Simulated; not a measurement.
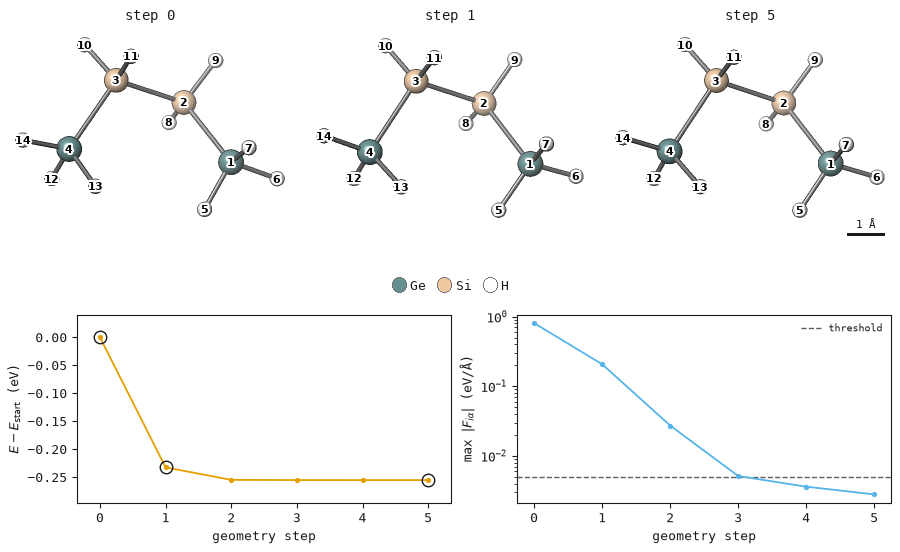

Frames of a relaxation of Ge$_{2}$Si$_{2}$H$_{10}$, marked on the history of the run. A ball-and-stick model, seen from a free direction.

The start comes from GFN2-xTB.

The calculation used an electronic-structure code, RKS PBE0-D4/def2-TZVP.

Input file:
```yaml
crystal:
  periodic: [false, false, false]
  atoms:
    - {symbol: Ge, position_ang: [-1.745730, 0.648100, 1.478380]}
    - {symbol: Si, position_ang: [-0.186720, -1.080370, 1.225520]}
    - {symbol: Si, position_ang: [1.584590, -0.418430, -0.133350]}
    - {symbol: Ge, position_ang: [0.814580, 0.350390, -2.206440]}
    - {symbol: H, position_ang: [-2.389220, 1.095860, 0.198550]}
    - {symbol: H, position_ang: [-2.920460, 0.386010, 2.375260]}
    - {symbol: H, position_ang: [-1.179570, 1.924340, 2.032200]}
    - {symbol: H, position_ang: [-0.893070, -2.241670, 0.666040]}
    - {symbol: H, position_ang: [0.258970, -1.501970, 2.559830]}
    - {symbol: H, position_ang: [2.546220, -1.503670, -0.366690]}
    - {symbol: H, position_ang: [2.363080, 0.665650, 0.482790]}
    - {symbol: H, position_ang: [-0.030710, -0.634130, -2.962670]}
    - {symbol: H, position_ang: [-0.071420, 1.559910, -2.131770]}
    - {symbol: H, position_ang: [1.849450, 0.749990, -3.217660]}
basis:
  gaussian: {orbitals: def2-TZVP}
hamiltonian: {xc: pbe0, dispersion: d4}
relax: {f_tol: 0.005, max_steps: 150}
```

Launched with:
```bash
dft run in.yaml --threads 4 --pin off --events-out ev --progress --plain --max-ram 11315MiB
```

**Describe the path.**

H13 moves most after the best rigid fit: 0.13 Å. Largest moves by element: H 0.13 Å, Ge 0.07 Å, Si 0.02 Å. Some distances before and after: Ge1–Si2 2.341 → 2.380 Å, Ge1–H5 1.501 → 1.538 Å, Si2–H8 1.470 → 1.490 Å, Si2–Si3 2.329 → 2.335 Å. Bond angles that change, for instance: Si2–Ge1–H6 117.2° → 111.2°, H5–Ge1–H6 103.1° → 108.5°, Si2–Ge1–H5 114.4° → 110.1°. The energy falls by 0.255 eV in 5 geometry steps. Largest force component: 0.81 eV/Å at the start, 0.0028 eV/Å at the end. From step 0 to 1: H atoms move most (0.16 Å), energy −0.232 eV. From step 1 to 5: H atoms move most (0.06 Å), energy −0.023 eV.

| step | E − E(0), eV | largest force component, eV/Å |
| --- | --- | --- |
| 0 | 0.0000 | 0.8092 |
| 1 | -0.2324 | 0.2073 |
| 2 | -0.2547 | 0.0273 |
| 3 | -0.2550 | 0.0051 |
| 4 | -0.2551 | 0.0036 |
| 5 | -0.2551 | 0.0028 |

The PBE0-D4/def2-TZVP relaxation behind this (14 atoms in its input) needed 46 s of wall time on 4 threads of Arm Neoverse V2. The host was shared with other jobs. The program was a development build.
